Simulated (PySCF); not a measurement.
```xyz
11

O     2.3312   -0.3586    0.3797
Si    1.0061    0.1273   -0.4120
N    -0.1544    1.0587    0.4936
Si   -1.5169    0.0305    0.1633
N    -0.3063   -1.0127   -0.5224
H     2.2345   -0.7709    1.2348
H     1.5414    0.6879   -1.6354
H    -0.1225    2.0138    0.7964
H    -2.4743    0.5695   -0.7997
H    -2.1275   -0.5143    1.3721
H    -0.4059   -1.8285   -1.0963
```

Geometry: GFN2-xTB.

Computed with PySCF, PBE0/pcSseg-1, SCF density, gas phase, non-relativistic.

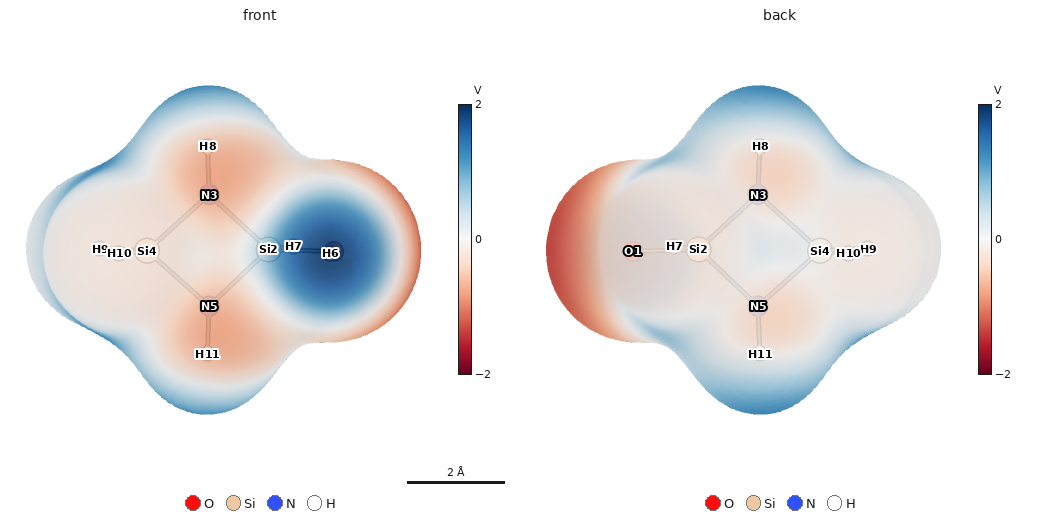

H6N2OSi2. The electrostatic potential painted on the density surface at 0.001 e/bohr³, seen from the front and from behind; the colour scale runs from red (negative) to blue (positive).

Question: Where is the surface potential most negative and most positive?

Answer: The most negative region (about −1.3 V, or −30 kcal/mol for a unit charge) lies over O1, the most positive (about +1.8 V, or +42 kcal/mol for a unit charge) over H6. O1 is a likely acceptor of a hydrogen bond.

Time and hardware: the PBE0/pcSseg-1 NMR shielding run behind this (11 atoms in its input) needed 24 s on one thread (processor not recorded).
